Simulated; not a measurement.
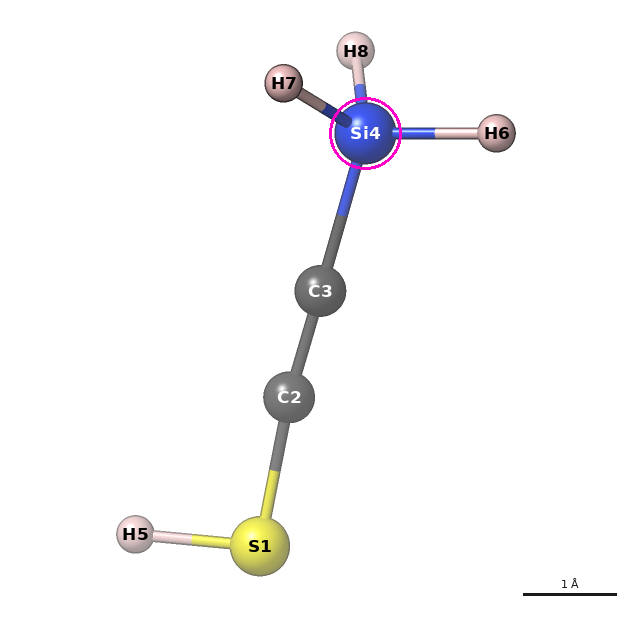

Orthographic view. Atoms fade into the background with distance from the viewer. Computed geometry: PBE-D4/def2-SVP optimisation. No frequency run is at hand to confirm it as a minimum.

Q: Name the neighbours of the circled atom.

A: The circled atom is Si4; it is bonded to C3, H6, H7, H8.

Q: Which atom is nearest the viewer?

A: H7, 1.5 Å in front of the mean position.

Q: Of Si4 and H8, which is nearer the viewer?

A: Si4; the bond to H8 points away from the viewer, so it looks shorter than its 1.50 Å.

Q: What is the shortest path along bonds from the circled atom to H5?

A: Si4–C3–C2–S1–H5, 4 bonds; through space the two are 5.17 Å apart.

The run behind this (8 atoms in its input) took 25 s on 2 threads of Intel Xeon Platinum 8488C. The host was shared with other jobs. The program was a development build.
